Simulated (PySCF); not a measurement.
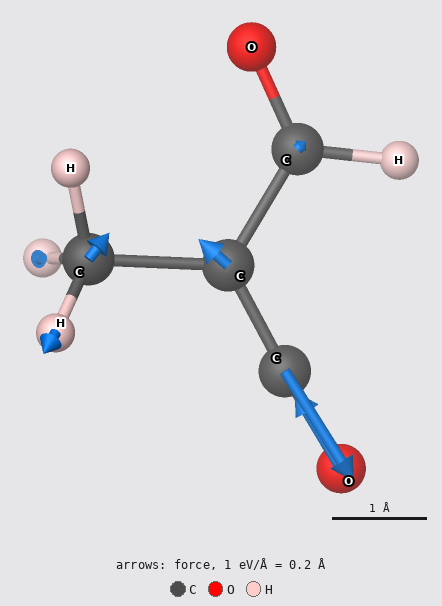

Starting geometry of C4H4O2 with the computed forces as blue arrows. A ball-and-stick model, seen face on.

The start comes from GFN2-xTB. Its atoms were then displaced at random by about 0.01 Å.

All numbers below come from PBE0-D3(BJ)/def2-SVP geometry optimisation, gas phase (PySCF 2.14.0, density-fitted response routines). 

Q: Is this structure relaxed? If not, where do the atoms go?

A: It isn't relaxed: the largest force vector, on a C atom, is 6.97 eV/Å. The final displacements follow the starting forces only in part (cosine between the two patterns 0.43). After 7 geometry steps the energy has fallen by 0.246 eV. The largest move after the best rigid fit is that of an O atom, 0.058 Å. By element the largest moves are O 0.058 Å, H 0.050 Å, C 0.038 Å. Some distances before and after: C–O 1.210 → 1.156 Å, C–H 1.056 → 1.098 Å, C–C 1.292 → 1.330 Å, C–H 1.074 → 1.101 Å. Among the angles between lasting bonds that change: C–C–C 120.5° → 117.3°, H–C–H 111.3° → 109.1°, C–C–C 120.9° → 123.0°. Cost: 27 s on 1 thread of Arm Neoverse V1, on a shared host.
